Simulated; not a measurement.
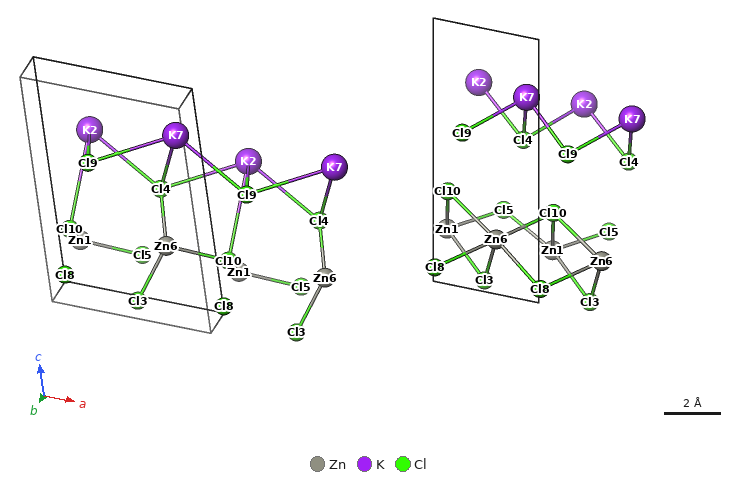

Two geometries of crystalline KZnCl3 (built on the BiSbTe3-160 type type), drawn at one scale. One is the start of a relaxation, the other its converged end. A ball-and-stick model of the cell of the calculation, reduced to other axes, repeated 2 × 1 × 1 with one cell outlined, seen along the b axis. Lengths and directions refer to the drawn axes.

The calculation used DFT, PBEsol, plane waves, PAW. Set-up: plane-wave cutoff 420 eV; k-point mesh 6 × 6 × 4; occupations fermi dirac; smearing width 0.05 eV; no spin polarisation; cell and atoms relaxed; force threshold 0.01 eV/Å; at most 120 steps.

Question: Which geometry has the lower energy?

Answer: The left one is the relaxed one. Case: shaken. Zn6 moves most relative to the cell: 1.08 Å roughly along [2 2 1]. By element the largest moves are Zn 1.08 Å, Cl 1.04 Å, K 0.55 Å. The drawn cell changes as follows: a 3.852 → 5.796 Å (+50.5 %), b 6.636 → 5.796 Å (−12.7 %), c 9.453 → 8.297 Å (−12.2 %), α 95.1° → 108.6°, β 101.6° → 108.6°, γ 90.0° → 95.0°; the volume changes by +3.8 %. Some distances before and after: Cl4–Zn6 4.413 → 2.230 Å, K7–Cl8 5.456 → 3.292 Å, Zn1–Cl9 4.208 → 2.230 Å, Zn6–Cl8 2.627 → 4.507 Å. New bonds form, among them: Cl4–K7 (4.46 → 3.32 Å), Cl4–Zn6 (4.41 → 2.23 Å), Cl5–K7 (4.61 → 3.66 Å), K2–Cl10 (4.74 → 3.66 Å). Bonds break, among them: Zn1–Cl3 (2.68 → 4.00 Å), Zn1–Cl5 (2.49 → 3.57 Å), Zn6–Cl10 (2.66 → 3.57 Å), Zn6–Cl8 (2.59 → 4.00 Å). Bond angles that change, for instance: Cl3–Zn6–Cl5 171.2° → 102.0°, Cl8–Zn1–Cl10 169.6° → 102.0°, Cl3–K7–Cl3 68.7° → 122.3°. The space group (tolerance 0.01 Å) goes from P1 (No. 1) to Pmm2 (No. 25). After 23 accepted moves (26 points after the start) the energy has fallen by 355 meV per atom. Largest force component: 1.8 eV/Å at the start, 0.0034 eV/Å at the end. The pressure goes from −0.19 to 0.00 GPa. At 3 points the geometry stayed and the basis and grid were re-selected for the new cell (energy shift of 29.4 meV per atom at most each time).
